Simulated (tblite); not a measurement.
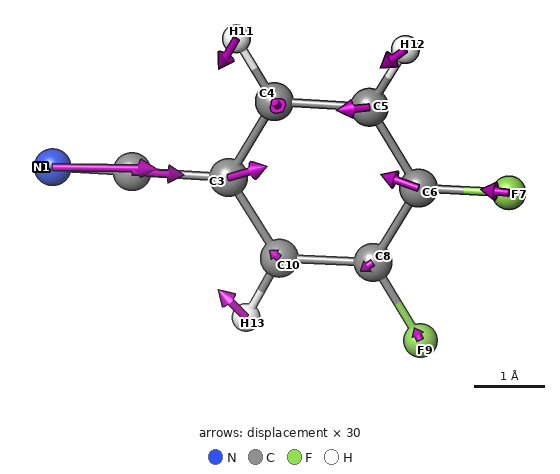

A relaxation of C7H3F2N. The starting structure is drawn; purple arrows show the displacements, magnified 30 times. The two geometries are superimposed by the best rigid fit.

A ball-and-stick model, seen at a tilt.

Theory: GFN2-xTB geometry optimisation, gas phase (tblite). 

Atoms of which element are displaced furthest, and by how much?

Nitrogen: up to 0.053 Å, against 0.026 Å for carbon.

What happened in the run?

The N atom moves most after the best rigid fit: 0.053 Å. By element the largest moves are N 0.053 Å, C 0.026 Å, H 0.020 Å, F 0.015 Å. Near-neighbour distances that change, for instance: C–N 1.173 → 1.145 Å, C–C 1.418 → 1.395 Å, C–C 1.399 → 1.381 Å, C–H 1.087 → 1.078 Å. The energy falls by 1.87 kcal/mol in 14 geometry steps. The run took 0.09 s on 1 thread of Arm Neoverse V1, with other jobs on the host.
